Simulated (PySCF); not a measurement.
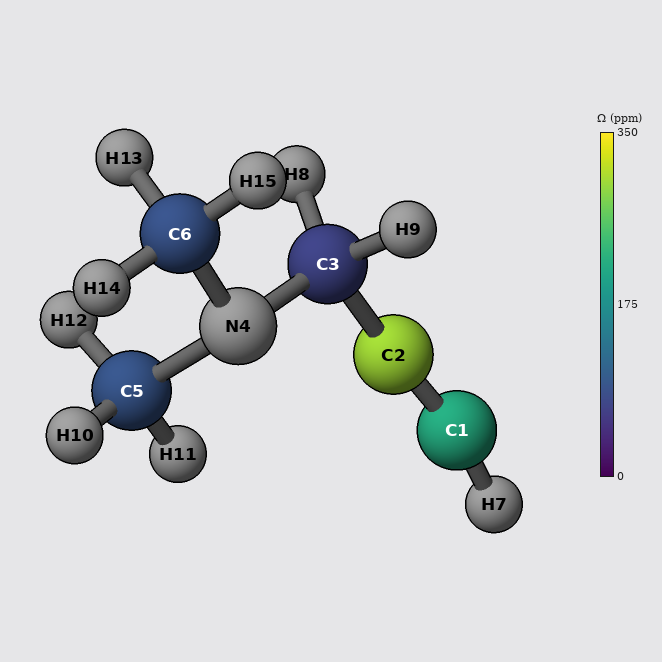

The C atoms are coloured by the span of their shielding tensor. Geometry: a frame of a GFN2-xTB molecular-dynamics simulation, not a minimum. Method: GIAO PBE0/pcSseg-1 NMR shielding, non-relativistic, gas phase (PySCF 2.14.0). Principal shieldings σ11 ≤ σ22 ≤ σ33, span Ω = σ33 − σ11, skew κ = 3(σiso − σ22)/Ω.

Which C atom has the most anisotropic shielding?

Answer. C2, with a span of 301 ppm.

Give the shielding tensors of the C atoms.

| atom | σ11 | σ22 | σ33 | σiso | Ω | κ |
| --- | --- | --- | --- | --- | --- | --- |
| C1 | 35.0 | 35.9 | 252.3 | 107.7 | 217.2 | 0.99 |
| C2 | −8.3 | −1.3 | 293.1 | 94.5 | 301.4 | 0.95 |
| C3 | 97.7 | 118.2 | 169.5 | 128.5 | 71.7 | 0.43 |
| C5 | 91.7 | 116.4 | 185.8 | 131.3 | 94.1 | 0.48 |
| C6 | 95.7 | 126.0 | 186.1 | 135.9 | 90.4 | 0.33 |

Shieldings and span in ppm.

The PBE0/pcSseg-1 NMR shielding run behind this (15 atoms in its input) needed 33 s of wall time on one thread (processor not recorded).
